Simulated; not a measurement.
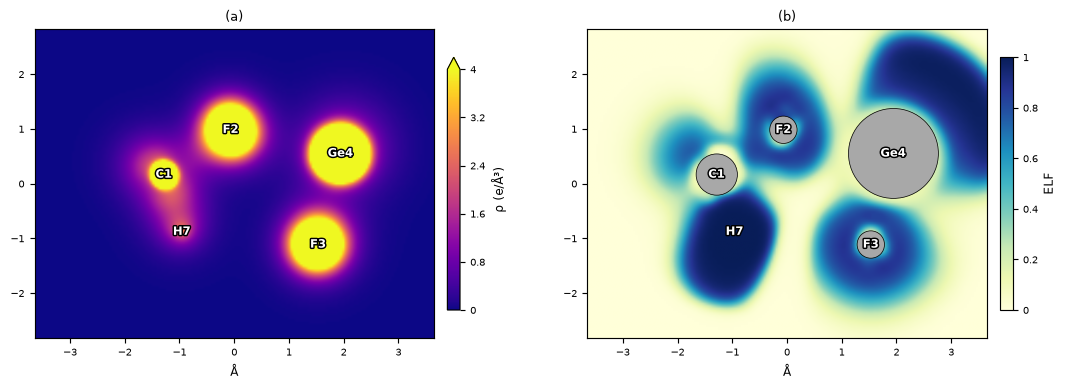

Figure. CH$_{3}$F$_{2}$Ge (charge +1). (a) electron density; (b) electron localisation function on the plane of atoms C1, F2 and Ge4. Grey discs cover the atomic cores in the ELF map.

Geometry: PBE0-D3(BJ)/def2-SVP.

Level of theory: isolated molecule in a Gaussian basis; Kohn-Sham density functional theory, functional PBE0.

```xyz
7

C     0.0069    0.4721   -0.7325
F    -0.9794   -0.0433    0.2222
F     0.8527   -1.1610    1.7514
Ge   -0.8496   -1.1438    1.9546
H    -0.2636    0.0190   -1.6915
H    -0.1290    1.5582   -0.7217
H     0.9894    0.1557   -0.3667
```

**What does the map show?**

The section cuts through C, F, Ge and H sites.
C–F (1.47 Å): the density is about 1.6 e/Å³ at the midpoint, with its minimum of 1.2 e/Å³ about 0.5 Å from C; the ELF peaks at about 0.85 between the atoms, as expected for a polar covalent bond.
Ge–F (1.71 Å): ρ is about 1 e/Å³ halfway; the ELF peaks at about 0.85 in the valence shell of F, 0.6 Å from its nucleus, and is about 0.20 at the midpoint.
C–H (1.10 Å): ρ is about 2.1 e/Å³ halfway; the ELF climbs to about 1 towards the hydrogen, as it does in any bond to H: an ordinary covalent bond to hydrogen.
The ELF also peaks beside F3 and F2, away from the bonds: lone-pair regions.

Timing: the run behind this (7 atoms in its input) needed 6 s of wall time on 2 threads of Arm Neoverse V1. Launch command: `dft run input.yaml --threads 2 --pin off --max-ram 4350MiB --events-out events.jsonl --progress --plain --runs-dir runs`. The host was shared with other jobs. The program was a development build.
